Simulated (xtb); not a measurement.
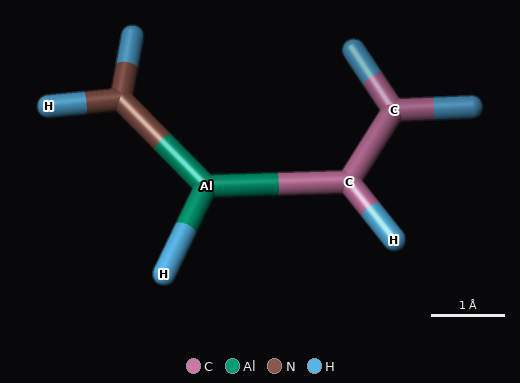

Figure 1. The structure as given in the input (stick view, seen at a tilt). Sticks mark near contacts. Bond lengths as drawn: Al–C 1.98 Å, Al–H 1.54 Å, Al–N 1.78 Å, C–C 1.33 Å, C–H 1.08 to 1.09 Å and H–N 1.01 Å.

## Frequency calculation, with input and output: C₂H₆AlN (part 1 of 2)

The run: frequency calculation of C₂H₆AlN, SMILES C=[CH][AlH][NH2]. Method and program: GFN2-xTB (xtb 6.7.1 later snapshot).

The geometry was optimised with GFN2-xTB.

The input (input.xyz)
```
10
start
C     -1.05696     0.85173    -1.31834
C     -0.86928    -0.40930    -0.92946
Al     0.36155    -0.91183     0.54377
N      1.36464     0.18543     1.51714
H     -1.72591     1.13988    -2.12084
H     -0.53707     1.67038    -0.83907
H     -1.43386    -1.17678    -1.46665
H      0.46948    -2.40953     0.89212
H      1.96626    -0.13217     2.26921
H      1.46112     1.19219     1.45212
```

File detailed.inp
```
$hess
   step=0.1
$end
```

Run on 1 thread of Arm Neoverse V1, 24 GiB of memory available, shared host.

Command:
```bash
xtb input.xyz --input detailed.inp --hess | tee input.out
```

Log
```
* xtb version 6.7.1
   ID    Z sym.   atoms
    1    6 C      1, 2
    2   13 Al     3
    3    7 N      4
    4    1 H      5-10

           -------------------------------------------------
          |                Calculation Setup                |
           -------------------------------------------------

          program call               : xtb input.xyz --input detailed.inp --hess
          coordinate file            : input.xyz
          omp threads                :                     1

           -------------------------------------------------
          |                 G F N 2 - x T B                 |
           -------------------------------------------------

      * Hamiltonian:
        H0-scaling (s, p, d)           1.850000    2.230000    2.230000
        zeta-weighting                 0.500000
      * Dispersion:
        s8                             2.700000
        a1                             0.520000
        a2                             5.000000
        s9                             5.000000
      * Repulsion:
        kExp                           1.500000    1.000000
        rExp                           1.000000
      * Coulomb:
        alpha                          2.000000
        third order                    shell-resolved
        anisotropic                    true
        a3                             3.000000
        a5                             4.000000
        cn-shift                       1.200000
        cn-exp                         4.000000
        max-rad                        5.000000

          ...................................................
          :                      SETUP                      :
          :.................................................:
          :  # basis functions                  28          :
          :  # atomic orbitals                  27          :
          :  # shells                           15          :
          :  # electrons                        22          :
          :  max. iterations                   250          :
          :  Hamiltonian                  GFN2-xTB          :
          :  restarted?                      false          :
          :  GBSA solvation                  false          :
          :  PC potential                    false          :
          :  electronic temp.          300.0000000     K    :
          :  accuracy                    1.0000000          :
          :  -> integral cutoff          0.2500000E+02      :
          :  -> integral neglect         0.1000000E-07      :
          :  -> SCF convergence          0.1000000E-05 Eh   :
          :  -> wf. convergence          0.1000000E-03 e    :
          :  Broyden damping             0.4000000          :
          :  net charge                          0          :
          :  unpaired electrons                  0          :
          ...................................................

 iter      E             dE          RMSdq      gap      omega  full diag
   1    -11.3646219 -0.113646E+02  0.145E+01    3.31       0.0  T
   2    -11.4208666 -0.562447E-01  0.804E+00    3.72       1.0  T
   3    -11.4143232  0.654335E-02  0.556E+00    4.04       1.0  T
   4    -11.4389099 -0.245866E-01  0.174E+00    3.65       1.0  T
   5    -11.4604195 -0.215096E-01  0.800E-01    3.90       1.0  T
   6    -11.4623744 -0.195493E-02  0.300E-01    3.89       1.0  T
   7    -11.4624446 -0.701626E-04  0.935E-02    3.89       1.0  T
   8    -11.4624563 -0.117094E-04  0.696E-02    3.89       1.0  T
   9    -11.4624696 -0.133327E-04  0.419E-02    3.89       1.0  T
  10    -11.4624739 -0.423931E-05  0.162E-02    3.89       2.0  T
  11    -11.4624746 -0.796568E-06  0.213E-03    3.89      14.8  T
  12    -11.4624747 -0.599547E-09  0.655E-04    3.89      48.3  T
  13    -11.4624747 -0.675609E-09  0.138E-04    3.89     229.1  T

   *** convergence criteria satisfied after 13 iterations ***

         #    Occupation            Energy/Eh            Energy/eV
      -------------------------------------------------------------
         1        2.0000           -0.5975200             -16.2593
       ...           ...                  ...                  ...
         5        2.0000           -0.4968858             -13.5209
         6        2.0000           -0.4775349             -12.9944
         7        2.0000           -0.4437461             -12.0749
         8        2.0000           -0.4111768             -11.1887
         9        2.0000           -0.4064610             -11.0604
        10        2.0000           -0.3809047             -10.3649
        11        2.0000           -0.3702254             -10.0743 (HOMO)
        12                         -0.2271999              -6.1824 (LUMO)
        13                         -0.1957575              -5.3268
        14                         -0.1444974              -3.9320
        15                         -0.1097426              -2.9862
        16                         -0.0735241              -2.0007
       ...                                ...                  ...
        27                          1.0965311              29.8381
      -------------------------------------------------------------
                  HL-Gap            0.1430255 Eh            3.8919 eV
             Fermi-level           -0.2987127 Eh           -8.1284 eV

 SCC (total)                   0 d,  0 h,  0 min,  0.005 sec
 SCC setup                      ...        0 min,  0.000 sec (  1.511%)
 Dispersion                     ...        0 min,  0.000 sec (  1.042%)
 classical contributions        ...        0 min,  0.000 sec (  0.182%)
 integral evaluation            ...        0 min,  0.001 sec ( 11.811%)
 iterations                     ...        0 min,  0.003 sec ( 61.346%)
 molecular gradient             ...        0 min,  0.001 sec ( 22.493%)
 printout                       ...        0 min,  0.000 sec (  1.296%)

         :::::::::::::::::::::::::::::::::::::::::::::::::::::
         ::                     SUMMARY                     ::
         :::::::::::::::::::::::::::::::::::::::::::::::::::::
         :: total energy             -11.292971618789 Eh    ::
         :: gradient norm              0.000042793276 Eh/a0 ::
         :: HOMO-LUMO gap              3.891922280117 eV    ::
         ::.................................................::
         :: SCC energy               -11.462470574966 Eh    ::
         :: -> isotropic ES            0.039102716520 Eh    ::
         :: -> anisotropic ES          0.005684657501 Eh    ::
         :: -> anisotropic XC          0.002936789778 Eh    ::
         :: -> dispersion             -0.004434210963 Eh    ::
         :: repulsion energy           0.169498956176 Eh    ::
         :: add. restraining           0.000000000000 Eh    ::
         :: total charge               0.000000000000 e     ::
         :::::::::::::::::::::::::::::::::::::::::::::::::::::

           -------------------------------------------------
          |                Numerical Hessian                |
           -------------------------------------------------
step length          :   0.10000
SCC accuracy         :   0.30000
Hessian scale factor :   1.00000
frozen atoms in %    :   0.00000    0
RMS gradient         :   0.00004
estimated CPU  time      0.00 min

writing file <hessian>, containing the non-mass-weighted Hessian matrix in atomic units (Eₕ/Bohr²).

 projected vibrational frequencies (cm⁻¹)
eigval :       -0.00    -0.00    -0.00    -0.00     0.00     0.00
eigval :     -108.86    73.77   100.58   210.93   279.04   413.62
eigval :      427.14   521.67   531.78   640.53   824.16   906.63
eigval :      956.27  1032.14  1230.94  1404.70  1477.17  1621.95
eigval :     1808.91  2911.91  3025.53  3049.75  3397.57  3441.07
           -------------------------------------------------
          |                Property Printout                |
           -------------------------------------------------

    * Orbital Energies and Occupations

         #    Occupation            Energy/Eh            Energy/eV
      -------------------------------------------------------------
         1        2.0000           -0.5975204             -16.2594
         2        2.0000           -0.5845951             -15.9076
         3        2.0000           -0.5340166             -14.5313
         4        2.0000           -0.5017385             -13.6530
         5        2.0000           -0.4968855             -13.5209
         6        2.0000           -0.4775348             -12.9944
         7        2.0000           -0.4437464             -12.0750
         8        2.0000           -0.4111762             -11.1887
         9        2.0000           -0.4064612             -11.0604
        10        2.0000           -0.3809044             -10.3649
        11        2.0000           -0.3702251             -10.0743 (HOMO)
        12                         -0.2271998              -6.1824 (LUMO)
        13                         -0.1957562              -5.3268
        14                         -0.1444963              -3.9319
        15                         -0.1097414              -2.9862
        16                         -0.0735228              -2.0007
        17                         -0.0573409              -1.5603
        18                          0.0354053               0.9634
        19                          0.0904469               2.4612
        20                          0.1552892               4.2256
        21                          0.1841672               5.0114
        22                          0.2284099               6.2153
       ...                                ...                  ...
        27                          1.0965323              29.8382
      -------------------------------------------------------------
                  HL-Gap            0.1430252 Eh            3.8919 eV
             Fermi-level           -0.2987125 Eh           -8.1284 eV

     #   Z          covCN         q      C6AA      α(0)
     1   6          2.862    -0.064    29.589     8.916
     2   6          2.742    -0.130    31.301     9.161
     3  13          2.536     0.305    96.401    20.131
     4   7          2.504    -0.415    30.840     8.247
     5   1          0.925     0.028     2.613     2.528
     6   1          0.925     0.039     2.458     2.452
     7   1          0.924     0.047     2.359     2.402
     8   1          0.882    -0.154     7.909     4.402
     9   1          0.861     0.173     1.255     1.755
    10   1          0.860     0.171     1.270     1.765

 Mol. C6AA /au·bohr⁶  :       1283.714689
 Mol. C8AA /au·bohr⁸  :      45354.815598
 Mol. α(0) /au        :         61.758771

Wiberg/Mayer (AO) data.
largest (>0.10) Wiberg bond orders for each atom

 ---------------------------------------------------------------------------
     #   Z sym  total        # sym  WBO       # sym  WBO       # sym  WBO
```

The xtb run behind this (10 atoms in its input) took 0.21 s on one thread of Arm Neoverse V1. The machine was shared with other jobs.
